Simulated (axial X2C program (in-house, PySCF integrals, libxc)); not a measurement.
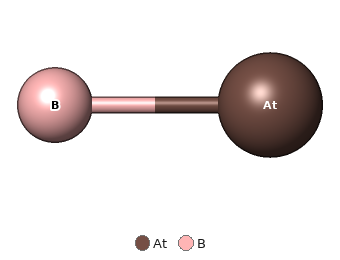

The molecule at the reference distance of 2.490 Å.

AtB⁻: relativistic diatomic calculation

AtB⁻, single determinant with Ω = 1/2. Computed at this level: PBE0, two-component X2C with atomic mean-field Coulomb and Gaunt terms, At dyall-acv3z, B dyall-av3z (cores contracted) (axial X2C program (in-house, PySCF integrals, libxc)).

Input:
```
{"zs": [85, 5], "q": -1, "bas": ["dyall-acv3z", "dyall-av3z"], "levels": ["PBE0", "HF", "r2SCAN"], "cc": true, "r0": 2.32, "thr": -1.0, "nmax": 90, "npts": 10, "nst": 2, "ntry": 6}
```

The line is the task of a batch: nuclear charges, charge, bases, the levels to run, a first guess of the distance and further settings. This report covers PBE0 with spin-orbit coupling. The log is that of the reference distance 2.49 Å, started from orbitals converged before.

Hardware: 1 thread of Intel Xeon (Emerald Rapids), 12 GiB of memory available, shared host.

Launched within a batch (the task file carries these settings):
```bash
python <driver script> task.json out
```

The program's output:
```
two-component X2C + atomic mean field  PBE0
basis functions 222  fitting functions 1222  grid points 5081
iter        total energy     max residual
   1     -22909.475184309     6.24e-06
   2     -22909.475184312     5.05e-06
   3     -22909.475184313     2.79e-06
converged
one-electron -31437.86626769  Coulomb 8886.24700303  exact exchange -104.67863054  xc functional -320.52726591  nuclear repulsion 90.32141150  atomic mean-field constant -22.97143471
```

The points of the curve:

| R (Å) | E (hartree) | dipole (D; origin at the first atom, positive when the second is positive) | highest filled (eV) | lowest empty (eV) |
| --- | --- | --- | --- | --- |
| 2.341 | −22909.473504 | −7.37 | 0.97 | 2.68 |
| 2.415 | −22909.474876 | −7.13 | 0.87 | 2.67 |
| 2.490 | −22909.475184 | −6.90 | 0.76 | 2.66 |
| 2.577 | −22909.474569 | −6.64 | 0.64 | 2.60 |
| 2.664 | −22909.473212 | −6.38 | 0.51 | 2.53 |

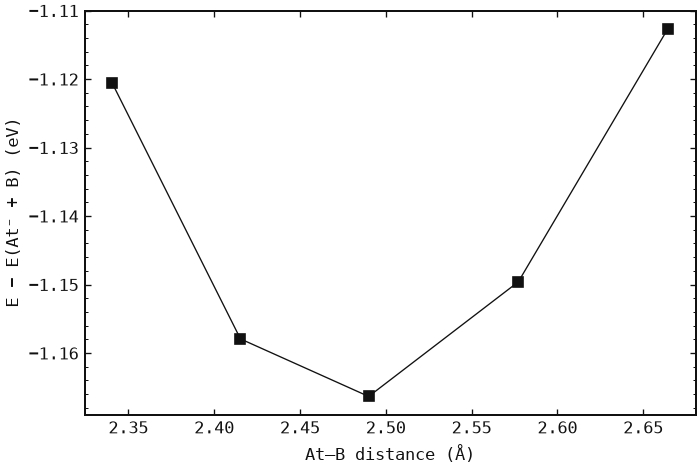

Energy at 5 bond lengths, for one set of occupations held fixed; the line joins the points. A polynomial of degree 3 through 5 points gives rₑ = 2.479 Å, ωₑ = 322.1 cm⁻¹ and Bₑ = 0.2623 cm⁻¹. The minimum lies 1.17 eV below At⁻ + B, each computed as one determinant at the same level.

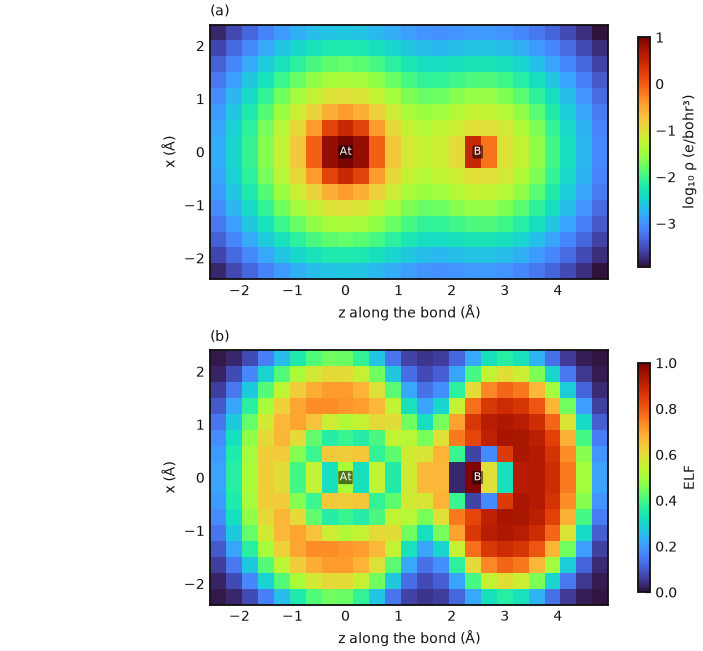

(a) electron density on a logarithmic scale; (b) electron localisation function, in a plane that holds the axis, at 2.49 Å, on points 0.3 Å apart (one half computed, the other mirrored); the structure near the nuclei is finer than these points.

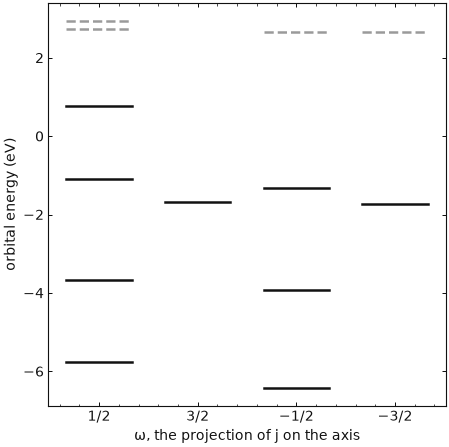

Orbital energies near the frontier at 2.49 Å, filled (solid) and empty (dashed). The highest filled spinor (1/2; 80 % B p, 10 % At d) lies at 0.76 eV, the lowest empty one (−3/2; 84 % B p, 7 % At d) at 2.66 eV. A filled level above zero is held only by the finite basis .

Results in brief:

- outcome: converged; a filled level lies above zero
- bond length rₑ: 2.479 Å
- ωₑ: 322.1 cm⁻¹
- energy at the minimum: −22909.47519 hartree
- depth below the fragments: 1.17 eV
- wall time: 6.8 s

Remarks:

The highest filled level (PBE0, up to 0.97 eV) lies above zero. That is common for anions, where the functional's self-interaction leaves the outer electrons unbound; only the finite basis holds them, so such levels depend on it. To bear in mind: 5 of the 10 points asked for were kept.
